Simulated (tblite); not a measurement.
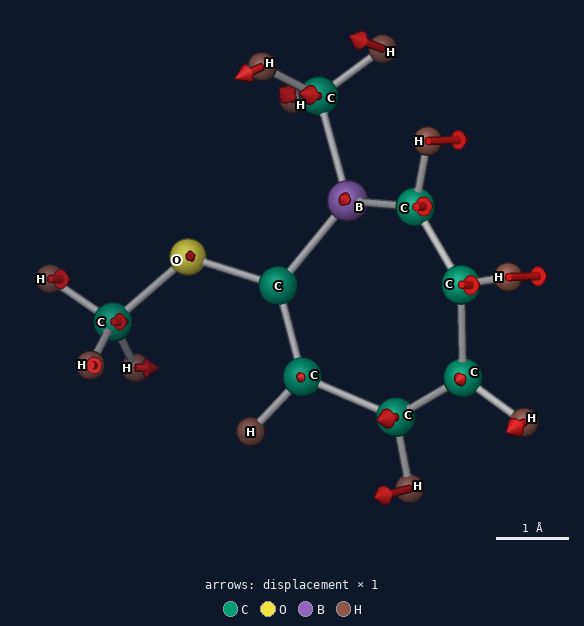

A relaxation of C₈H₁₁BO. The starting structure is drawn; red arrows show the displacements, at their true length. The two geometries are superimposed by the best rigid fit.

A ball-and-stick model, seen at a tilt.

The calculation used GFN2-xTB geometry optimisation, gas phase in tblite 0.8.0. 

Q: Atoms of which element are displaced furthest, and by how much?

A: Hydrogen: up to 0.90 Å, against 0.46 Å for carbon.

Q: What happened in the run?

A: The energy falls by 56.2 kJ/mol in 101 geometry steps. The atom that moves furthest after the best rigid fit is an H atom (0.90 Å). By element the largest moves are H 0.90 Å, C 0.46 Å, B 0.21 Å, O 0.14 Å. Near-neighbour distances that change, for instance: C–C 1.474 → 1.408 Å, C–O 1.414 → 1.359 Å, B–C 1.569 → 1.517 Å, C–C 1.329 → 1.375 Å. Among the angles between lasting bonds that change: C–C–H 118.6° → 113.7°, C–C–B 125.3° → 130.1°, B–C–H 109.3° → 113.7°. Groups turn about B–C by about 25°, B–C by about 25°, C–C by about 25°. The run took 0.73 s on 1 thread of Arm Neoverse V2, with other jobs on the host.
